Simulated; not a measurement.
# Geometry relaxation of Ti$_{3}$O (part 1 of 3)

- system: Ti$_{3}$O (Pm-3m, 4 atoms in the cell)
- method: DFT PBE, scalar-relativistic, plane waves, PAW, spin-polarised

The structure was made by swapping elements on the sites of another compound; it need not be a known phase. It belongs to a series of runs on one base structure; here: Cu3Au (L1_2) type (Pm-3m, No. 221). Figures and captions count atoms from 1; the log counts them from 0 in places.

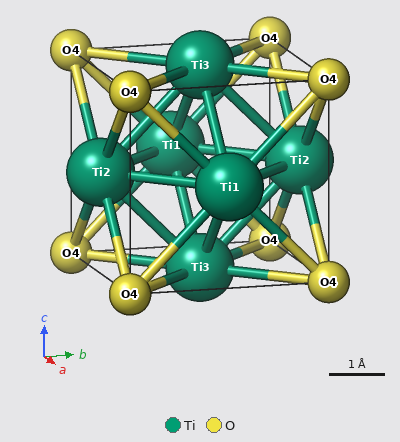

The structure as given in the input (ball-and-stick view of the cell of the calculation, seen slightly off an axis; atoms are numbered from 1 in the order of the input).

The input
```yaml
crystal:
  lattice:
    - [3.8102215056, 0.0, 0.0]
    - [0.0, 3.8102215056, 0.0]
    - [0.0, 0.0, 3.8102215056]
  atoms:
    - { symbol: Ti, position: [0.0, 0.5, 0.5], spin: 0.11 }
    - { symbol: Ti, position: [0.5, 0.0, 0.5], spin: 0.11 }
    - { symbol: Ti, position: [0.5, 0.5, 0.0], spin: 0.11 }
    - { symbol: O, position: [0.0, 0.0, 0.0] }
basis:
  ecutwfc: 420
kpoints:
  mp_grid: { grid: [12, 12, 12] }
hamiltonian:
  xc: pbe
scf:
  occupations: { method: gaussian, width: 0.1 }
output:
  forces: true
  stress: true
  eigenvalues: true
  populations: true
magnetization:
  spin_polarized: true
relax:
  adjacent_minimum: "off"
  f_tol: 0.01
  max_steps: 80
  cell: { stress_tol: 0.05 }
```

Launch command:
```bash
dft run input.yaml --threads 1 --pin off --max-ram 2560MiB --backend cpu --events-out ev --progress --plain --runs-dir out
```

What the program printed
```
Engine: dft, x86_64-unknown-linux-gnu
Pseudopotentials: kind: paw
Pseudopotential: Ti, paw, valence charge 12, recommended cutoff 420 eV (normal), Ti.paw
Pseudopotential: O, paw, valence charge 6, recommended cutoff 420 eV (normal), O.paw
Functional definition: PBE
  parameter kappa = 0.804
  parameter beta = 0.06672455060314922
  exchange = pbe_x(kappa = kappa, mu = beta*pi^2/3)
  correlation = pbe_c(beta = beta)
Crystal: 4 atoms, lattice volume = 55.316 Å³
Basis set: ecut = 420 eV, 1045 PW (Γ), exchange–correlation on 54×54×54 points (8 copies of the dense FFT grid, shifted against one another)
Bands: 26, of which v1, the nominal top of the filled ones, is band 21 counted from 1 (20 counted from 0)
Symmetry: 48 space group operations
Space group: Pm-3m (ITA 221), of the structure as read, at distance tolerance 3.8e-5 Å
Magnetic group: BNS 221.92 (UNI 1594), of the structure as read, at distance tolerance 3.8e-5 Å
k-points: 84 of 1728
Non-local potential: Ti, projectors of the file, l = 0: 3, l = 1: 2, l = 2: 3, l = 3: 1
Non-local potential: O, projectors of the file, l = 0: 2, l = 1: 2, l = 2: 1
PAW form: soft (Blöchl's): semilocal exchange-correlation on the pseudo side does not see the compensation charge
PAW one-centre angular grid: Ti, 590 points (default); XC on 64 Gauss nodes
PAW one-centre angular grid: O, 110 points (default); XC on 64 Gauss nodes
Initial density: superposition of atomic densities (chi_scale 0.1, normalization cell, long waves kept (reshape's long-wave potential 0.01 eV rms))
Starting moments: Σ|m| = 0.33 μB on 3 of 4 sites
Initial wavefunctions: pseudopotential atomic-orbital guess
Functional: x = pbe(κ = 0.804, μ = 0.2195149727645171), c = pbe(β = 0.06672455060314922)
SCF iter   1: F=—  HF=-8066.263912 eV  |F-HF|=—  |Δ(HF+E_count)|=         —  Δρ=1.49e-1 (↑1.49e-1 ↓1.49e-1)  dr2=7.55e1  dr2_m=1.14e-3  M=0.272 μB ∫|m|=0.288 μB  β_m=0.30  ethr=3.10e-3  ⟨swp⟩=4.9  Hψ=16944  notcnv=0
Mixer restart at iter 1: flushing history
preconditioner: auto → Kerker (q_TF=auto, 2.606 Å⁻¹)  [metal: Δε(μ)=0.005 eV  Ē_g=5.057 eV  σ=0.100 eV  W_gap=0.03  n_scr=18 (ndim 8)  ℏωp=21.2 eV  f_vac=0.000  D(μ)=6.17/eV (n_scr^D=80)]
spin=Collinear: Kerker preconditioning applied to the charge; magnetization (m = ρ↑ − ρ↓) channel mixes plain (no charge-response kernel on spin).
SCF iter   2: F=—  HF=-8064.609276 eV  |F-HF|=—  |Δ(HF+E_count)|=    1.65e0  Δρ=2.93e-2 (↑2.85e-2 ↓2.93e-2)  dr2=4.34e0  dr2_m=1.30e-3  M=0.285 μB ∫|m|=0.286 μB  β_m=0.31  ethr=3.10e-3  ⟨swp⟩=4.0  Hψ=10647  notcnv=0  defer=15
SCF iter   3: F=—  HF=-8064.375196 eV  |F-HF|=—  |Δ(HF+E_count)|=   2.34e-1  Δρ=2.27e-2 (↑2.22e-2 ↓2.27e-2)  dr2=2.52e0  dr2_m=7.31e-4  M=0.286 μB ∫|m|=0.286 μB  β_m=0.66  ethr=3.10e-3  ⟨swp⟩=2.3  Hψ=6603  notcnv=0  defer=28
SCF iter   4: F=—  HF=-8063.641446 eV  |F-HF|=—  |Δ(HF+E_count)|=   7.34e-1  Δρ=5.82e-3 (↑5.72e-3 ↓5.82e-3)  dr2=2.87e-2  dr2_m=2.03e-5  M=0.281 μB ∫|m|=0.281 μB  β_m=0.70  ethr=3.10e-3  ⟨swp⟩=4.0  Hψ=9013  notcnv=0  defer=27
SCF iter   5: F=—  HF=-8063.729595 eV  |F-HF|=—  |Δ(HF+E_count)|=         —  Δρ=2.35e-3 (↑2.35e-3 ↓2.32e-3)  dr2=5.65e-3  dr2_m=1.11e-4  M=0.255 μB ∫|m|=0.255 μB  β_m=0.70  ethr=6.84e-5  ⟨swp⟩=2.5  Hψ=8432  notcnv=0  defer=32
Mixer restart at iter 5: flushing history
SCF iter   6: F=—  HF=-8063.736146 eV  |F-HF|=—  |Δ(HF+E_count)|=   6.55e-3  Δρ=1.14e-3 (↑1.10e-3 ↓1.14e-3)  dr2=1.64e-3  dr2_m=5.50e-5  M=0.242 μB ∫|m|=0.242 μB  β_m=0.84  ethr=1.34e-5  ⟨swp⟩=2.0  Hψ=5384  notcnv=0  defer=30
SCF iter   7: F=—  HF=-8063.737189 eV  |F-HF|=—  |Δ(HF+E_count)|=   1.04e-3  Δρ=9.45e-4 (↑9.45e-4 ↓9.15e-4)  dr2=1.29e-3  dr2_m=4.16e-5  M=0.227 μB ∫|m|=0.227 μB  β_m=0.82  ethr=3.90e-6  ⟨swp⟩=2.0  Hψ=5709  notcnv=0  defer=32
SCF iter   8: F=—  HF=-8063.737240 eV  |F-HF|=—  |Δ(HF+E_count)|=   5.10e-5  Δρ=2.51e-4 (↑2.06e-4 ↓2.51e-4)  dr2=1.82e-5  dr2_m=2.15e-5  M=0.212 μB ∫|m|=0.212 μB  β_m=0.91  ethr=3.07e-6  ⟨swp⟩=2.0  Hψ=5768  notcnv=0  defer=32
SCF iter   9: F=—  HF=-8063.737286 eV  |F-HF|=—  |Δ(HF+E_count)|=   4.65e-5  Δρ=2.16e-4 (↑2.16e-4 ↓1.75e-4)  dr2=2.81e-6  dr2_m=1.87e-5  M=0.197 μB ∫|m|=0.197 μB  β_m=0.96  ethr=4.34e-8  ⟨swp⟩=2.1  Hψ=7665  notcnv=0  defer=31
SCF iter  10: F=—  HF=-8063.737312 eV  |F-HF|=—  |Δ(HF+E_count)|=   2.55e-5  Δρ=1.73e-4 (↑1.67e-4 ↓1.73e-4)  dr2=3.00e-7  dr2_m=1.46e-5  M=0.179 μB ∫|m|=0.179 μB  β_m=0.25  ethr=6.70e-9  ⟨swp⟩=2.3  Hψ=8164  notcnv=0  defer=31
SCF iter  11: F=—  HF=-8063.737331 eV  |F-HF|=—  |Δ(HF+E_count)|=   1.88e-5  Δρ=1.56e-4 (↑1.56e-4 ↓1.52e-4)  dr2=5.94e-7  dr2_m=1.19e-5  M=0.165 μB ∫|m|=0.165 μB  β_m=0.19  ethr=7.14e-10  ⟨swp⟩=3.0  Hψ=9173  notcnv=0  defer=31
SCF iter  12: F=—  HF=-8063.737359 eV  |F-HF|=—  |Δ(HF+E_count)|=   2.82e-5  Δρ=1.28e-4 (↑1.24e-4 ↓1.28e-4)  dr2=1.10e-7  dr2_m=7.97e-6  M=0.140 μB ∫|m|=0.140 μB  β_m=0.41  ethr=7.14e-10  ⟨swp⟩=3.2  Hψ=9476  notcnv=0  defer=31
SCF iter  13: F=—  HF=-8063.737406 eV  |F-HF|=—  |Δ(HF+E_count)|=   4.75e-5  Δρ=6.68e-5 (↑6.42e-5 ↓6.68e-5)  dr2=2.24e-7  dr2_m=2.05e-6  M=0.076 μB ∫|m|=0.076 μB  β_m=0.86  ethr=2.62e-10  ⟨swp⟩=4.0  Hψ=12816  notcnv=0  defer=31
SCF iter  14: F=—  HF=-8063.737426 eV  |F-HF|=—  |Δ(HF+E_count)|=   1.99e-5  Δρ=2.69e-5 (↑2.64e-5 ↓2.69e-5)  dr2=1.33e-6  dr2_m=1.02e-7  M=0.017 μB ∫|m|=0.017 μB  β_m=0.93  ethr=2.62e-10  ⟨swp⟩=4.0  Hψ=12659  notcnv=0  defer=32
SCF iter  15: F=—  HF=-8063.737427 eV  |F-HF|=—  |Δ(HF+E_count)|=   1.10e-6  Δρ=7.46e-6 (↑7.46e-6 ↓7.08e-6)  dr2=1.30e-7  dr2_m=2.86e-9  M=0.002 μB ∫|m|=0.002 μB  β_m=0.97  ethr=2.62e-10  ⟨swp⟩=3.2  Hψ=9483  notcnv=0  defer=32
SCF iter  16: F=—  HF=-8063.737427 eV  |F-HF|=—  |Δ(HF+E_count)|=   1.62e-8  Δρ=4.52e-6 (↑4.52e-6 ↓4.39e-6)  dr2=5.29e-8  dr2_m=1.76e-10  M=-0.001 μB ∫|m|=0.001 μB  β_m=0.95  ethr=2.62e-10  ⟨swp⟩=2.0  Hψ=7798  notcnv=0  defer=32
iter 17 did not close the SCF: its close was put off until two iterations running show no level that it waits for move by more than its bar (scf_convergence_deferred on its scf_iter line)
SCF iter  17: F=-8063.737427 eV  HF=-8063.737427 eV  |F-HF|=3.91e-9  |Δ(HF+E_count)|=   1.79e-9  Δρ=1.57e-6 (↑1.57e-6 ↓1.48e-6)  dr2=4.68e-9  dr2_m=5.47e-12  M=-0.000 μB ∫|m|=0.000 μB  β_m=0.95  ethr=1.26e-10  ⟨swp⟩=4.2  Hψ=16161  notcnv=0
iter 18 did not close the SCF: its close was put off until two iterations running show no level that it waits for move by more than its bar (scf_convergence_deferred on its scf_iter line)
SCF iter  18: F=-8063.737427 eV  HF=-8063.737427 eV  |F-HF|=7.28e-12  |Δ(HF+E_count)|=  4.77e-10  Δρ=1.88e-7 (↑1.88e-7 ↓1.68e-7)  dr2=3.50e-11  dr2_m=1.20e-12  M=-0.000 μB ∫|m|=0.000 μB  β_m=0.98  ethr=1.12e-11  ⟨swp⟩=1.0  Hψ=10604  notcnv=0
SCF iter  19: F=-8063.737427 eV  HF=-8063.737427 eV  |F-HF|=4.55e-12  |Δ(HF+E_count)|=  1.09e-11  Δρ=3.14e-8 (↑2.71e-8 ↓3.14e-8)  dr2=5.63e-13  dr2_m=2.08e-13  M=0.000 μB ∫|m|=0.000 μB  ethr=1.00e-12  ⟨swp⟩=1.0  Hψ=9409  notcnv=0
WARN: the starting moments were not kept: the SCF closed with an absolute magnetisation of 6.4e-6 μB, where they sum to 0.33 μB in size (3 sites). That is at most 0.1 of that sum. Measured as dr2_m measures the in/out step, that magnetisation stands 4.2e-12 eV from none, at or under the dr2_threshold of 1.0e-7 eV: it is no larger than a step whose dr2_m would equal this threshold. The system may hold no moment; this SCF shows only that its start led to no more than that. To try another start: raise the starting moments (crystal.atoms[].spin, magnetization.per_species, magnetization.initial_magnetization, or on a non-collinear deck that types none of these the spinor_matrix: blocks that start its atoms; where the total moment is fixed, keep their sum and leave initial_magnetization as it is; typed ones take the place of any that the run laid by itself, positive ones on a crystal's lanthanoids without a Hubbard term where scf.initial_density.shell_occupations: [] is typed) or, if the notice of its spin-set hold's release reads "site moments contracting" or "site moments show no strong build", lengthen the hold (scf.mixing.spin_hold: { on: { confirm: 4 } }). Each may lead to a state that holds a moment. A second SCF, from the converged charge density, with the starting moments and any scf.initial_density.shell_occupations laid on it anew, would have followed, and was not run: the deck does not ask for one (magnetization.retry_lost_moments is false, the default). To let it run, set magnetization.retry_lost_moments: true and run the deck again, where that key's refused combinations let it; where memory then withholds it, that run's warning says so.
SCF 1 converged in 19 iterations: F = -8063.737427 eV  dr2 = 5.63e-13
  greatest PAW one-centre occupation: 0.999 electrons in one spin orbital (limit 2), on the Ti atom at site 1 (counted from 0), in its partial waves of l = 0
relax step   1: F+E_penalty+E_count = -8063.73742738 eV  Δ(F+E_penalty+E_count) = +0.000e0 eV  max|allowed force component| = 2.909e-29 eV/Å  Δτ_max = 0.0000 Å  P = +2.081 GPa  Ω = 55.316 Å³  (19 SCF iters, dr2 threshold 1.00e-7 eV, accepted)
Crystal: 4 atoms, lattice volume = 56.487 Å³
Basis set: ecut = 420 eV, 1141 PW (Γ), exchange–correlation on 54×54×54 points (8 copies of the dense FFT grid, shifted against one another)
Initial density: handed on by an earlier stage of this run
Starting moments: Σ|m| = 0.33 μB on 3 of 4 sites; this step starts from the density that it was given
Initial wavefunctions: those handed on with the density
iter 1 solved again at ethr=6.77e-5 eV; its pass at ethr=3.10e-3 eV (dr2=2.84e-2 eV) is discarded
```

The PBE cell relaxation behind this (4 atoms in its input) took 1.8 min of wall time on one thread of Intel Xeon Platinum 8488C (Sapphire Rapids), with a peak memory of 0.52 GiB. The host was shared with other jobs. The program was a development build.
